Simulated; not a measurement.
# B2NHF: geometry relaxation

System: B2NHF, multiplicity 2.
Method: PBE0/def2-SVP, UKS.

Figures and captions count atoms from 1; the log counts them from 0 in places.

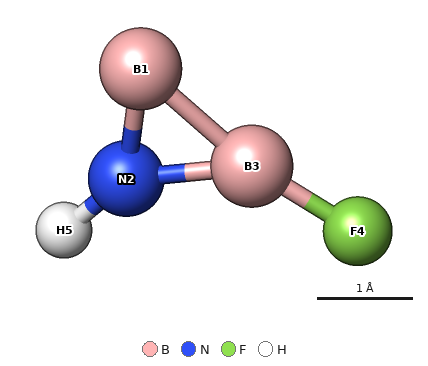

*The starting structure (ball-and-stick view, seen at a tilt; atoms are numbered from 1 in the order of the input).*

### Summary

| quantity | value |
| --- | --- |
| outcome | converged |
| total energy | −204.500660 hartree |
| basis functions | 61 |
| largest force | 0.008 eV/Å |
| ⟨S²⟩ | 0.754 |
| SCF solution under orbital rotations | stable |
| dipole moment | 2.46 D |
| hardware | 1 thread of Arm Neoverse V1, 24 GiB of memory available, shared host |
| wall time | 14 s |
| peak memory | 0.14 GiB |

### The input
```yaml
basis:
  gaussian: {orbitals: def2-SVP}
crystal:
  periodic: [false, false, false]
  atoms:
    - {symbol: B, position_ang: [-0.379000, 0.150200, 0.304200]}
    - {symbol: N, position_ang: [0.632200, -0.768200, -0.094800]}
    - {symbol: B, position_ang: [0.587000, 0.339700, -0.954100]}
    - {symbol: F, position_ang: [1.250000, 0.724100, -2.025300]}
    - {symbol: H, position_ang: [1.077200, -1.650400, 0.122900]}
magnetization: {spin_polarized: true, initial_magnetization: 1}
hamiltonian: {xc: {name: PBE0}}
relax: {}
```

Command:
```bash
dft run molecule.yaml --threads 1 --pin off --max-ram 3480MiB --events-out events.jsonl --progress --plain --runs-dir runs
```

### The program's output
```
The last accepted step is kept in runs//last_step.txt (removed where the run ends without a failure and the disk answers)
Functional definition: PBE0
  name "PBE0"
  parameter a = 0.25
  parameter kappa = 0.804
  parameter beta = 0.06672455060314922
  exchange = (1 - a)*pbe_x(kappa = kappa, mu = beta*pi^2/3) + a*exact_x
  correlation = pbe_c(beta = beta)
681 factors; integrals over basis functions are off by at most 3.4e-4 eV
mean field evaluation 1: about -5560.2931 eV, gradient 3.3e1 eV
mean field evaluation 2: about -5555.5866 eV, gradient 4.6e1 eV
mean field evaluation 4: about -5564.6395 eV, gradient 1.7e0 eV
mean field evaluation 8: about -5564.7358 eV, gradient 1.0e-1 eV
mean field evaluation 16: about -5564.7359 eV, gradient 3.5e-5 eV
mean field -5564.73591400 eV, -204.5002729260 hartree, gradient 3.7e-5 eV, S^2 0.753512; 0 other end points of the search recorded, 0 dependent functions left out
the calculation of the forces begins
reference -5564.73593563 eV, -204.5002737210 hartree; 14, 13 occupied and 47, 48 virtual orbitals, 681 factors
relax step   1: F+E_penalty+E_count = -5564.73591400 eV  Δ(F+E_penalty+E_count) = +0.000e0 eV  max|allowed force component| = 6.610e-1 eV/Å  Δτ_max = 0.0000 Å  (29 SCF iters, accepted)
these checks for a lower state are left out or cut short: starts, cluster_reference, orbital_swaps, neighbouring_geometries, increment
681 factors; integrals over basis functions are off by at most 3.5e-4 eV
mean field -5564.74394538 eV, -204.5005680738 hartree, gradient 9.9e-6 eV, S^2 0.753551; 0 other end points of the search recorded, 0 dependent functions left out
the calculation of the forces begins
reference -5564.74396703 eV, -204.5005688694 hartree; 14, 13 occupied and 47, 48 virtual orbitals, 681 factors
relax step   2: F+E_penalty+E_count = -5564.74394538 eV  Δ(F+E_penalty+E_count) = -8.031e-3 eV  max|allowed force component| = 3.332e-1 eV/Å  Δτ_max = 0.0068 Å  (39 SCF iters, accepted)
these checks for a lower state are left out or cut short: starts, cluster_reference, orbital_swaps, neighbouring_geometries, increment
681 factors; integrals over basis functions are off by at most 3.5e-4 eV
mean field evaluation 32: about -5564.7464 eV, gradient 9.9e-6 eV
mean field -5564.74636989 eV, -204.5006571728 hartree, gradient 9.9e-6 eV, S^2 0.753584; 0 other end points of the search recorded, 0 dependent functions left out
the calculation of the forces begins
reference -5564.74639155 eV, -204.5006579687 hartree; 14, 13 occupied and 47, 48 virtual orbitals, 681 factors
relax step   3: F+E_penalty+E_count = -5564.74636989 eV  Δ(F+E_penalty+E_count) = -2.425e-3 eV  max|allowed force component| = 3.002e-2 eV/Å  Δτ_max = 0.0074 Å  (38 SCF iters, accepted)
these checks for a lower state are left out or cut short: starts, cluster_reference, orbital_swaps, neighbouring_geometries, increment
681 factors; integrals over basis functions are off by at most 3.5e-4 eV
mean field -5564.74640299 eV, -204.5006583895 hartree, gradient 1.2e-5 eV, S^2 0.753588; 0 other end points of the search recorded, 0 dependent functions left out
the calculation of the forces begins
reference -5564.74642466 eV, -204.5006591855 hartree; 14, 13 occupied and 47, 48 virtual orbitals, 681 factors
relax step   4: F+E_penalty+E_count = -5564.74640299 eV  Δ(F+E_penalty+E_count) = -3.311e-5 eV  max|allowed force component| = 1.458e-2 eV/Å  Δτ_max = 0.0008 Å  (27 SCF iters, accepted)
these checks for a lower state are left out or cut short: starts, cluster_reference, orbital_swaps, neighbouring_geometries, increment
681 factors; integrals over basis functions are off by at most 3.5e-4 eV
mean field -5564.74642308 eV, -204.5006591278 hartree, gradient 1.5e-5 eV, S^2 0.753587; 0 other end points of the search recorded, 0 dependent functions left out
the calculation of the forces begins
reference -5564.74644475 eV, -204.5006599238 hartree; 14, 13 occupied and 47, 48 virtual orbitals, 681 factors
relax step   5: F+E_penalty+E_count = -5564.74642308 eV  Δ(F+E_penalty+E_count) = -2.009e-5 eV  max|allowed force component| = 6.323e-3 eV/Å  Δτ_max = 0.0013 Å  (26 SCF iters, accepted)
```

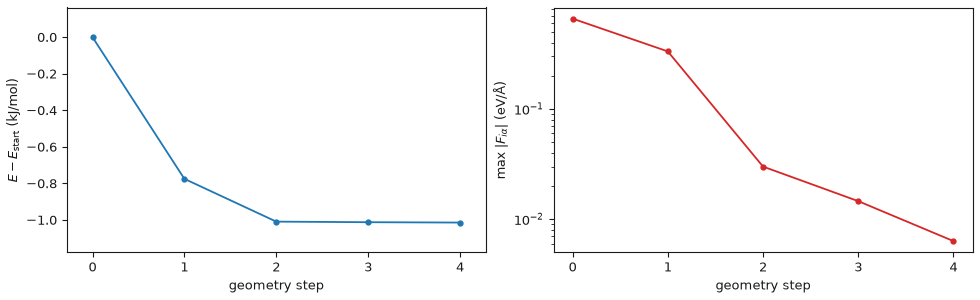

*Progress of the relaxation, step by step (the first geometry is step 0 here and step 1 in the log).*

The energy falls by 1.01 kJ/mol in 4 geometry steps. The largest force component goes from 0.66 to 0.0063 eV/Å. The atom that moves furthest after the best rigid fit is B1 (0.015 Å). By element the largest moves are B 0.015 Å, F 0.007 Å, N 0.007 Å, H 0.007 Å. Among the contacts that change: B1–B3 1.598 → 1.615 Å, B1–N2 1.423 → 1.409 Å, N2–B3 1.403 → 1.413 Å, N2–H5 1.012 → 1.019 Å. (Atoms are counted from 1 in the order of the input.)

```
681 factors; integrals over basis functions are off by at most 3.5e-4 eV
mean field -5564.74642308 eV, -204.5006591278 hartree, gradient 1.5e-5 eV, S^2 0.753587; 1 other end points of the search recorded, 0 dependent functions left out
the calculation of the forces begins
reference -5564.74644475 eV, -204.5006599238 hartree; 14, 13 occupied and 47, 48 virtual orbitals, 681 factors
Total energy: -5564.74644475 eV, -204.5006599238 hartree
Atom 0 at    -0.377246     0.137939     0.311962 Å, force     0.005483    -0.003697    -0.002929 eV/Å
Atom 1 at     0.626992    -0.764080    -0.092048 Å, force    -0.000554    -0.001001     0.001398 eV/Å
Atom 2 at     0.590882     0.347310    -0.964138 Å, force    -0.006323     0.002021     0.004881 eV/Å
Atom 3 at     1.252823     0.727014    -2.031289 Å, force     0.003347    -0.001060    -0.002578 eV/Å
Atom 4 at     1.073950    -1.652783     0.128413 Å, force    -0.001954     0.003737    -0.000772 eV/Å
Dipole moment:     0.248879    -0.440319     0.078026 e Å
```

### Trajectory as extended XYZ (Å, eV, eV/Å), 5 frames, from step=1 to step=5
```
5
Properties=species:S:1:pos:R:3:forces:R:3 step=1 energy=-5564.73591
B    -0.3790    0.1502    0.3042    0.0937  -0.3853   0.2083
N     0.6322   -0.7682   -0.0948   -0.4885   0.3707   0.2518
B     0.5870    0.3397   -0.9541    0.3723   0.2929  -0.6610
F     1.2500    0.7241   -2.0253   -0.0971  -0.0258   0.1295
H     1.0772   -1.6504    0.1229    0.1196  -0.2525   0.0713
5
Properties=species:S:1:pos:R:3:forces:R:3 step=2 energy=-5564.74395
B    -0.3784    0.1445    0.3079    0.0672  -0.1985   0.0871
N     0.6295   -0.7661   -0.0932   -0.2183   0.1321   0.1400
B     0.5899    0.3428   -0.9593    0.1704   0.1676  -0.3332
F     1.2508    0.7271   -2.0291   -0.0521  -0.0287   0.0836
H     1.0756   -1.6529    0.1266    0.0328  -0.0725   0.0225
5
Properties=species:S:1:pos:R:3:forces:R:3 step=3 energy=-5564.74637
B    -0.3765    0.1382    0.3112   -0.0126   0.0046   0.0095
N     0.6269   -0.7646   -0.0918    0.0159  -0.0113  -0.0086
B     0.5917    0.3459   -0.9644   -0.0127   0.0300  -0.0075
F     1.2520    0.7289   -2.0316    0.0063  -0.0158   0.0044
H     1.0734   -1.6530    0.1295    0.0031  -0.0075   0.0023
5
Properties=species:S:1:pos:R:3:forces:R:3 step=4 energy=-5564.74640
B    -0.3771    0.1382    0.3116    0.0071  -0.0061  -0.0029
N     0.6270   -0.7644   -0.0918    0.0017   0.0022  -0.0037
B     0.5915    0.3466   -0.9643   -0.0146   0.0115   0.0068
F     1.2523    0.7281   -2.0316    0.0066  -0.0086  -0.0003
H     1.0737   -1.6531    0.1290   -0.0008   0.0011   0.0001
5
Properties=species:S:1:pos:R:3:forces:R:3 step=5 energy=-5564.74642
B    -0.3772    0.1379    0.3120    0.0055  -0.0037  -0.0029
N     0.6270   -0.7641   -0.0920   -0.0006  -0.0010   0.0014
B     0.5909    0.3473   -0.9641   -0.0063   0.0020   0.0049
F     1.2528    0.7270   -2.0313    0.0033  -0.0011  -0.0026
H     1.0739   -1.6528    0.1284   -0.0020   0.0037  -0.0008
```

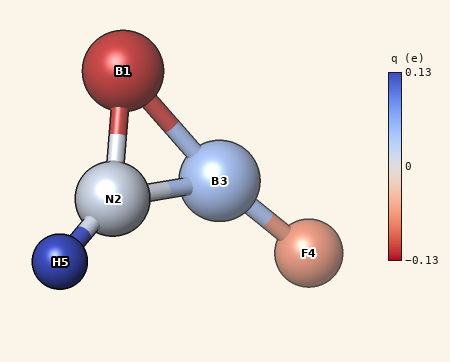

*Mulliken charges, as the colour of each atom (ball-and-stick view, seen at a tilt; atoms are numbered from 1 in the order of the input).*

By element: B −0.12 to +0.05, N +0.01, F −0.08 and H +0.13 e.
